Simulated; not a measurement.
CH7BrSi2 (SMILES [SiH3]C[SiH2]Br)

Input

```
crystal:
  periodic: [false, false, false]
  atoms:
    - {symbol: C, position_ang: [-0.319817, 0.234709, 0.424802]}
    - {symbol: Br, position_ang: [0.269378, -2.695575, -1.120234]}
    - {symbol: Si, position_ang: [1.492948, 0.714764, 0.204633]}
    - {symbol: Si, position_ang: [-0.647564, -1.591617, 0.605347]}
    - {symbol: H, position_ang: [-0.021615, -2.119921, 1.847761]}
    - {symbol: H, position_ang: [1.961574, 0.369302, -1.165755]}
    - {symbol: H, position_ang: [-0.706961, 0.722621, 1.333189]}
    - {symbol: H, position_ang: [-2.102955, -1.902822, 0.594076]}
    - {symbol: H, position_ang: [-0.901599, 0.627274, -0.421018]}
    - {symbol: H, position_ang: [1.649161, 2.184370, 0.417610]}
    - {symbol: H, position_ang: [2.331600, -0.004936, 1.208420]}
basis:
  gaussian: {orbitals: def2-TZVPD}
hamiltonian: {xc: {name: PBE0}}
output: {forces: true, orbitals: {seedname: orbitals}}
```

Launched as:

```sh
dft run input.yaml --threads 2 --pin off --max-ram 4350MiB --events-out events.jsonl --progress --plain --runs-dir runs
```

Geometry: PBE0-D3(BJ)/pcseg-1.

These are results of isolated molecule in a Gaussian basis; Kohn-Sham density functional theory, functional PBE0, not measurements.

### Predict the electron density and electron localisation function between the atoms.

C–Si (1.86 Å): the density is about 0.97 e/Å³ at the midpoint; the ELF peaks at about 0.95 between the atoms: a covalent bond.
Si–Br (2.24 Å): the density is about 0.75 e/Å³ at the midpoint; the ELF peaks at about 0.85 between the atoms (a shared but strongly polarised pair).
C–H (1.10 Å): the density is about 1.9 e/Å³ at the midpoint; the ELF climbs to about 1 towards the hydrogen, as it does in any bond to H: an ordinary covalent bond to hydrogen.

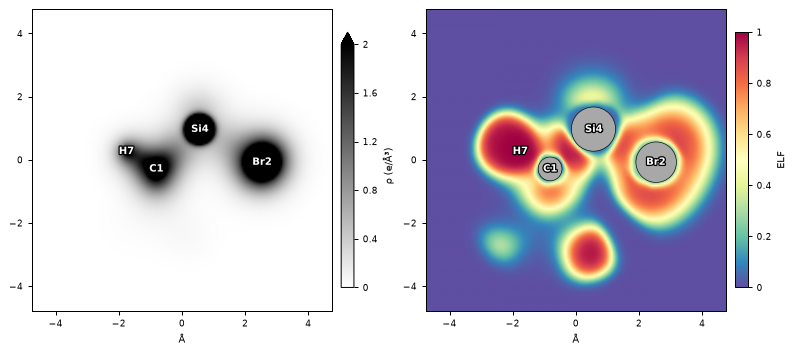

Computed electron density and electron localisation function on the plane of atoms C1, Si4 and Br2, in this order. Grey discs cover the atomic cores in the ELF map. 

The run behind this (11 atoms in its input) took 14 s of wall time on 2 threads of Arm Neoverse V1. The host was shared with other jobs. The program was a development build.
